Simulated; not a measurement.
# TaTi: a closer look at a trial structure

This session takes a relaxed cell of TaTi and sets out to compute bands, density of states and charges, tighten the relaxation, compute its phonons and see how the gap depends on the level of theory.

Program: an electronic-structure code. Level of theory: DFT PBE, scalar-relativistic, plane waves, PAW, unless a step names another level. These are calculated values, not measurements.

1 further run of the same task is left out (set aside as unsound or not needed). Runs told in other sessions of the task aren't counted.

**1. The system as given**

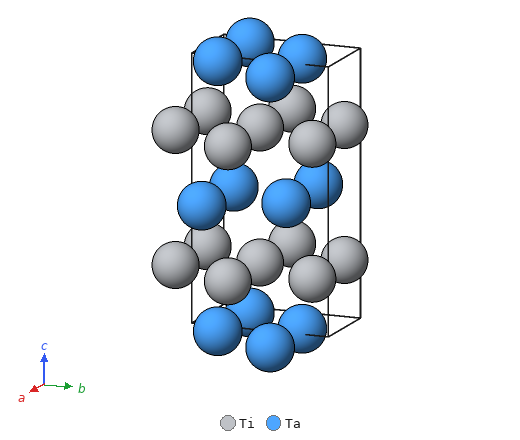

The starting structure, seen slightly off an axis (titanium light grey, tantalum blue). 2×1×1 cells are drawn. Atoms on the faces are drawn again on the opposite ones. The cell drawn here is the conventional one.

Coordinates:

```cif
data_structure
_symmetry_space_group_name_H-M 'P 1'
_symmetry_Int_Tables_number 1
_cell_length_a 2.9408
_cell_length_b 2.9408
_cell_length_c 9.6245
_cell_angle_alpha 90.000
_cell_angle_beta 90.000
_cell_angle_gamma 121.071
_cell_volume 71.29
loop_
_atom_site_label
_atom_site_type_symbol
_atom_site_fract_x
_atom_site_fract_y
_atom_site_fract_z
_atom_site_occupancy
Ti1 Ti 0.50000 0.50000 0.25000 1
Ti2 Ti 0.50000 0.50000 0.75000 1
Ta1 Ta 0.00000 0.50000 0.00000 1
Ta2 Ta 0.50000 0.00000 0.50000 1
```

The cell was relaxed beforehand at this level, from a generated guess; it needn't be the stable form of this composition. At a tolerance of 0.05 Å it has space group Cccm (No. 66); it has 17.82 Å³/atom, an uncorrected energy of +0.08 eV/atom over the elements.

**2. Static run: bands, density of states and charges**

Contents of input.yaml:

```yaml
crystal:
  lattice:
    - [1.4465321, -2.5604191, 0.0]
    - [1.4465321, 2.5604191, 0.0]
    - [0.0, 0.0, 9.6245374]
  atoms:
    - { symbol: Ti, position: [0.5, 0.5, 0.25] }
    - { symbol: Ti, position: [0.5, 0.5, 0.75] }
    - { symbol: Ta, position: [0.0, 0.5, 0.0] }
    - { symbol: Ta, position: [0.5, 0.0, 0.5] }
basis:
  ecutwfc: 420
kpoints:
  mp_grid: { grid: [18, 18, 6] }
  band_path:
    path:
      - [[0.0, 0.0, 0.0], [-0.5, 0.5, 0.0], [-0.3297947, 0.6702053, 0.0]]
      - [[0.3297947, 0.3297947, 0.0], [0.0, 0.0, 0.0], [0.0, 0.0, 0.5], [0.3297947, 0.3297947, 0.5]]
      - [[-0.3297947, 0.6702053, 0.5], [-0.5, 0.5, 0.5], [-0.5, 0.5, 0.0]]
      - [[0.0, 0.0, 0.0], [0.0, 0.5, 0.0], [0.0, 0.5, 0.5], [0.0, 0.0, 0.5], [-0.5, 0.5, 0.5]]
    npoints: 14
hamiltonian:
  xc: pbe
scf:
  occupations: { method: gaussian, width: 0.1 }
  n_extra_bands: 10
output:
  forces: true
  stress: true
  eigenvalues: true
  populations: true
  dos: { projected: true, de: 0.02, nscf_kmesh: { grid: [22, 22, 8] } }
  bader: true
```

Run with:

```sh
> dft run input.yaml --threads 1 --pin off --max-ram 3072MiB --backend cpu --events-out ev --progress --plain --runs-dir out
```

The log of the run, cut to the lines that bear on the results:

```text
Warning: RAYON_NUM_THREADS=1 ignored (pool sized by the plan → 1); use --threads N
scf.n_extra_bands = 10 over 25 filled bands (N_el = 50.0): the run solves 35 bands
[...]
Pseudopotentials: kind: paw
Pseudopotential: Ti, paw, valence charge 12, recommended cutoff 420 eV (normal), Ti.paw
Pseudopotential: Ta, paw, valence charge 13, recommended cutoff 420 eV (normal), Ta.paw
Functional definition: PBE
[...]
Crystal: 4 atoms, lattice volume = 71.293 Å³
Basis set: ecut = 420 eV, 1389 PW (Γ), exchange–correlation on 40×40×144 points (8 copies of the dense FFT grid, shifted against one another)
Bands: 35, of which v1, the nominal top of the filled ones, is band 25 counted from 1 (24 counted from 0)
Symmetry: 8 space group operations
[...]
  atom   3  Ta     0.00000000    -0.00000000     0.00000000
  atom   4  Ta     0.00000000     0.00000000     0.00000000
[...]
--- Stress (GPa, compression-positive) ---
        0.032904       0.000000       0.000000
        0.000000       0.005847       0.000000
        0.000000       0.000000       0.003186
  P = ⅓ Tr σ = 0.0140 GPa (0.140 kbar)
--- Band table (eV; the first three rows and the last of 364) ---
[...]
--- Löwdin populations: 4 sites ---
  site symbol       q [e]
     0     Ti     11.7044
     1     Ti     11.7044
     2     Ta     13.0909
     3     Ta     13.0909
  spilling = 0.008189 (of n_electrons = 50.000000)
--- Bader charges: 4 sites ---
  site symbol  charge [e]  shift [e]
     0     Ti      0.6152     0.0025
     1     Ti      0.6152     0.0025
     2     Ta     -0.6152     0.0025
     3     Ta     -0.6152     0.0025
  estimated error of the sums over rays = 6.1e-4 e
```

It took 2.6 min on 1 thread of Arm Neoverse V2, shared host; peak memory 1.2 GiB.

Per atom:

```tsv
atom	Löwdin electrons	Bader charge (e)	Bader volume (Å³)
Ti1	11.70	+0.62	13.8
Ti2	11.70	+0.62	13.8
Ta3	13.09	-0.62	21.9
Ta4	13.09	-0.62	21.9
```

The Löwdin counts miss 0.41 of the 50 electrons, which the atomic orbitals do not span, so they are no charges.

bands.tsv at the labelled points (eV, zero at the Fermi level; the bands nearest the Fermi level):

```tsv
point	band 21	band 22	band 23	band 24	band 25	band 26	band 27	band 28
Γ	-0.76	-0.08	0.17	0.58	0.79	0.80	1.11	1.34
Y	-1.71	-1.52	-1.12	-0.88	-0.58	0.17	1.44	1.90
C0	-1.55	-1.39	-1.35	-1.13	-0.71	-0.33	0.51	0.53
Σ0	-1.55	-1.39	-1.35	-1.13	-0.71	-0.33	0.51	0.53
Γ	-0.76	-0.08	0.17	0.58	0.79	0.80	1.11	1.34
Z	-0.20	-0.20	0.08	0.08	0.68	0.68	1.45	1.45
A0	-1.51	-1.51	-1.31	-1.31	-0.55	-0.55	0.49	0.49
E0	-1.51	-1.51	-1.31	-1.31	-0.55	-0.55	0.49	0.49
T	-1.44	-1.44	-1.04	-1.04	0.61	0.61	0.88	0.88
Y	-1.71	-1.52	-1.12	-0.88	-0.58	0.17	1.44	1.90
Γ	-0.76	-0.08	0.17	0.58	0.79	0.80	1.11	1.34
S	-2.21	-1.50	-1.07	-0.19	0.38	0.85	0.94	1.93
R	-1.61	-1.35	-1.11	-1.07	0.56	0.99	1.01	1.28
Z	-0.20	-0.20	0.08	0.08	0.68	0.68	1.45	1.45
T	-1.44	-1.44	-1.04	-1.04	0.61	0.61	0.88	0.88
```

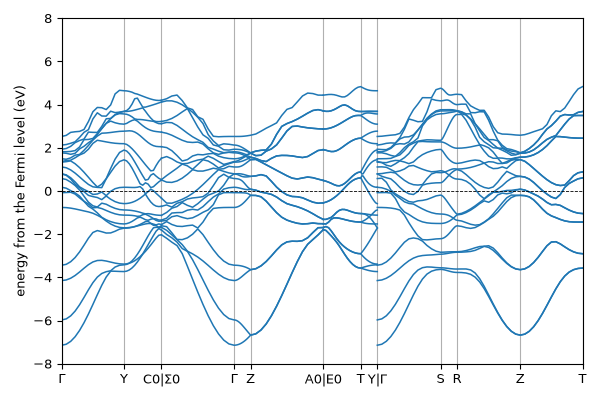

Bands along the path. Deeper bands lie below the window drawn.

States per cell in windows of 1 eV, from dos.tsv and pdos.tsv (zero at the Fermi level):

```csv
from,to,total,Ti 4s,Ti 3d,Ta 6s,Ta 5d
-7,-6,0.26,0.08,0.00,0.14,0.01
-6,-5,0.50,0.13,0.01,0.29,0.03
-5,-4,0.72,0.18,0.05,0.35,0.09
-4,-3,2.28,0.45,0.34,0.45,0.95
-3,-2,3.74,0.38,0.93,0.21,2.11
-2,-1,4.41,0.10,1.64,0.11,2.40
-1,0,6.12,0.12,2.88,0.16,2.64
0,1,4.51,0.19,2.47,0.10,1.32
1,2,4.10,0.04,2.52,0.05,1.35
```

The solved bands begin to run out at 2.5 eV, so nothing above is shown.

A further 32 or so states lie below the table's range.

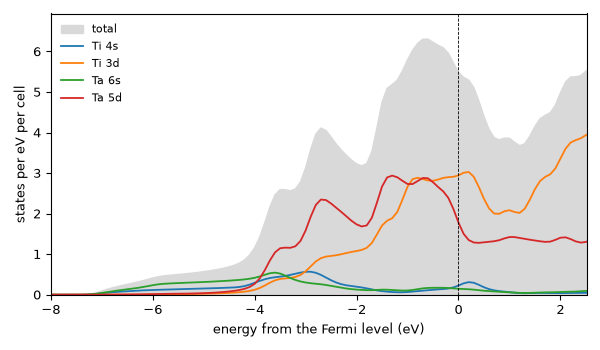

Total and projected density of states, smoothed over about 0.40 eV.

(Continued in part 2 of 3.)
